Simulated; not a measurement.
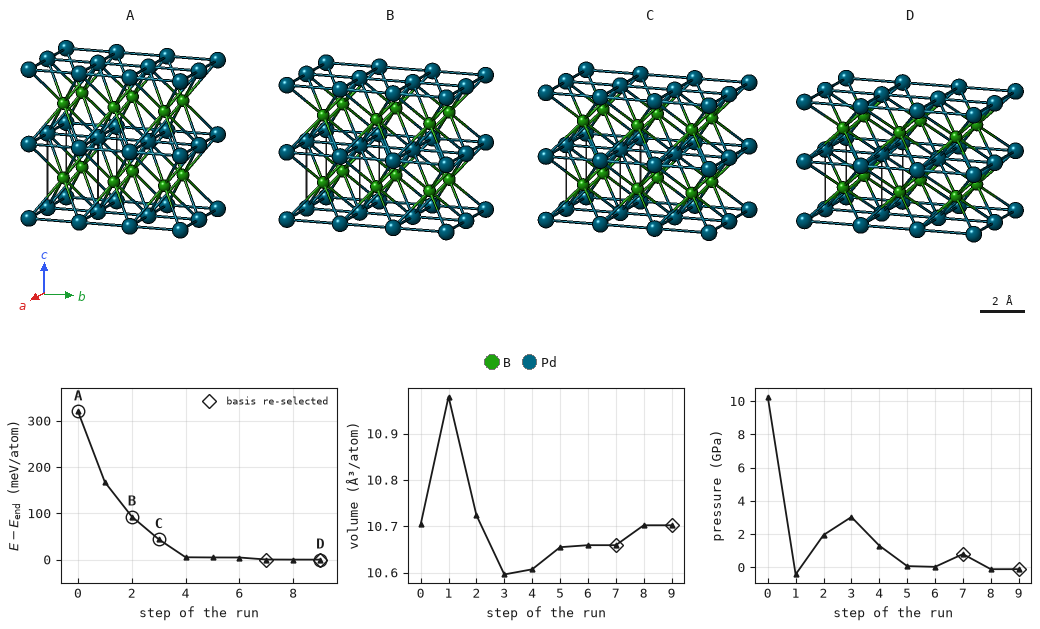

Frames of a relaxation of a crystal of BPd (a generated structure, set up in P4/mmm) (coarse preliminary run), marked on the history of the run. Style: ball-and-stick. Shown: the cell of the calculation, repeated 2 × 3 × 2 with one cell outlined, slightly off an axis.

Computed with DFT PBE, scalar-relativistic, plane waves, PAW.

Input
```yaml
crystal:
  lattice:
    - [2.47371956, 0.0, 0.0]
    - [0.0, 2.47371956, 0.0]
    - [0.0, 0.0, 3.49836774]
  atoms:
    - { symbol: B, position: [0.5, 0.5, 0.5] }
    - { symbol: Pd, position: [0.0, 0.0, 0.0] }
basis:
  ecutwfc: 420
kpoints:
  mp_grid: { grid: [8, 8, 6] }
hamiltonian:
  xc: pbe
scf:
  occupations: { method: gaussian, width: 0.1 }
  lower_state_search: "off"
output:
  forces: true
  stress: true
  eigenvalues: true
relax:
  adjacent_minimum: "off"
  f_tol: 0.04
  max_steps: 70
  cell: { stress_tol: 0.4 }
```

Command:
```bash
dft run input.yaml --threads 1 --pin off --max-ram 2048MiB --backend cpu --events-out ev --progress --plain --runs-dir out
```

Describe the path.

Answer. No atom moves by more than 0.005 Å relative to the cell. The drawn cell changes at constant volume: a = b 2.474 → 2.767 Å (+11.8 %), c 3.498 → 2.797 Å (−20.1 %). Among the contacts that change: Pd2–Pd2 2.474 → 2.767 Å, B1–Pd2 2.474 → 2.405 Å. The space group, which depends on the tolerance, stays P4/mmm (No. 123). The energy falls by 320 meV per atom in 7 accepted moves (9 points after the start). All forces vanish by symmetry, so only the cell relaxes. The pressure goes from 10.27 to −0.11 GPa. The SCF was repeated twice at an unchanged geometry on a basis and grid sized afresh for the cell, which shifted the energy by 4.3 meV per atom at most. Energy changes below include the shifts from bases selected anew. From step 0 to 2: volume +0.2 %, energy −227 meV per atom. From step 2 to 3: volume −1.2 %, energy −49.0 meV per atom. From step 3 to 9: volume +1.0 %, energy −44.0 meV per atom.

| step | E − E(0), meV/atom | pressure, GPa | volume, Å³/atom | note |
| --- | --- | --- | --- | --- |
| 0 | 0.00 | 10.27 | 10.704 |  |
| 1 | -152.82 | -0.43 | 10.980 |  |
| 2 | -227.19 | 1.95 | 10.724 |  |
| 3 | -276.20 | 3.03 | 10.596 |  |
| 4 | -315.15 | 1.31 | 10.607 |  |
| 5 | -315.55 | 0.07 | 10.655 |  |
| 6 | -315.66 | 0.03 | 10.659 |  |
| 7 | -320.00 | 0.80 | 10.659 | same geometry, new basis |
| 8 | -320.20 | -0.11 | 10.702 |  |
| 9 | -320.24 | -0.11 | 10.702 | same geometry, new basis |

Timing: the PBE cell relaxation behind this (2 atoms in its input) took 12 s of wall time on one thread of Arm Neoverse V2, with a peak memory of 0.28 GiB. The host was shared, so the time is rough. The program was a development build.
